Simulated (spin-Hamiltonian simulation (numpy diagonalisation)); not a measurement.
# Zero-field µSR signal of a muon near ¹⁹F

Without an applied field, a muon's spin precesses in the fields of nearby nuclear moments. The curve is computed for a muon at rest with two ¹⁹F nuclei on opposite sides, both 1.17 Å away, averaged over a powder.

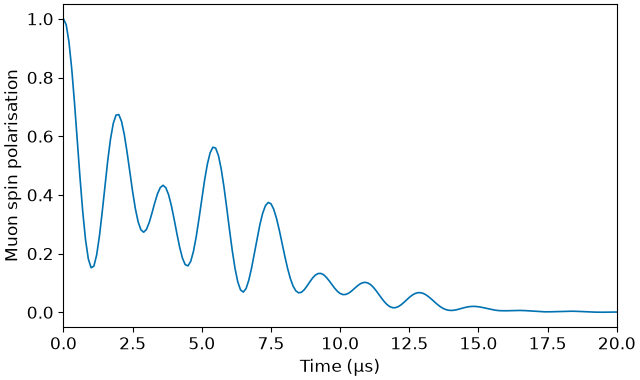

The polarisation first falls to 0.15 at 1.0 µs. The beat pattern contains several frequencies, the strongest near 0.54 and 0.39 MHz. They scale with the dipolar frequency (μ₀/4π) h γ_μ γ_n / r³, 0.227 MHz for the ¹⁹F nuclei, and so with 1/r³: with all distances 1 % longer the oscillation would be about 3 % slower. For this arrangement of nuclei a share of 0.49 doesn't oscillate. The whole curve is multiplied by a slow Gaussian damping (0.18 µs⁻¹) that stands for all other nuclei, so it tends to zero at long times.
